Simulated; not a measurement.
# Layer-resolved density of states of five layers of honeycomb AlN

The density of states of five layers of honeycomb AlN, projected onto the atoms of each layer (PBE-D3(BJ), 18 × 18 k-points in the plane). Symbols along the top name the layers, the dashed line is the valence edge. The brightest or darkest 1 % of values share one colour.

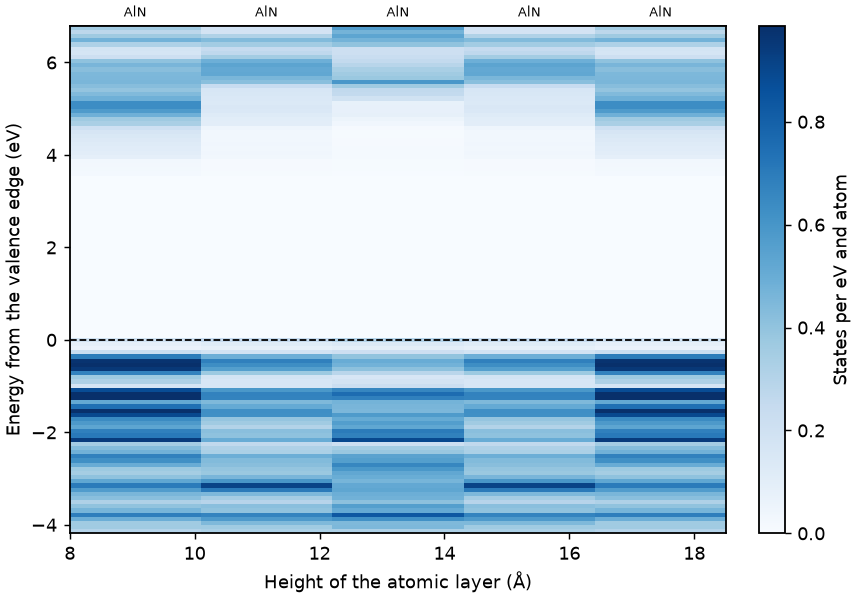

On this mesh of k-points the gap is 3.49 eV, and no layer has states in it. The sheet is a model: the run doesn't tell whether it can be made.

Values given without a source come from calculations.

The run (SCF, bands and DOS, PBE-D3(BJ), AlN, 10 atoms, k-mesh 18×18×1, cutoff 420 eV) took 31 s on 2 threads of Arm Neoverse V1, shared host.
